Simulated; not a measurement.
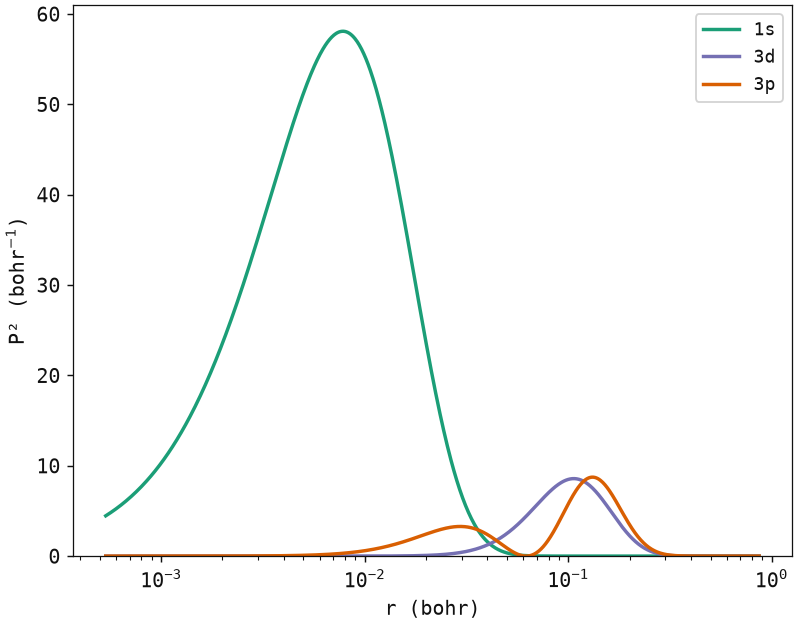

System: Pu⁷¹⁺ (Z = 94, 23 electrons), configuration [Ar] 3d5. Computed with the in-house radial solver: scalar-relativistic Kohn-Sham, r2SCAN, spin-unpolarised, spherical densities, finite nucleus.

```
Z 94
configuration [Ar] 3d5 4s0 4p0
relativity scalar-relativistic
functional r2scan,r2scan
spin unpolarised
nucleus finite rms 5.8948 fm
c 137.035999084
```

The plot shows the radial probability densities P² of 1s, 3d and 3p.

Read the plot.

Answer. 1s: outer maximum at 0.00781 bohr, ⟨r⟩ = 0.0132 bohr, 0 nodes, eigenvalue −127.8 keV; 3d: outer maximum at 0.106 bohr, ⟨r⟩ = 0.126 bohr, 0 nodes, eigenvalue −8739 eV; 3p: outer maximum at 0.132 bohr, ⟨r⟩ = 0.141 bohr, 1 node, eigenvalue −9597 eV.

The run behind this needed 0.07 s of wall time on one thread (processor not recorded).
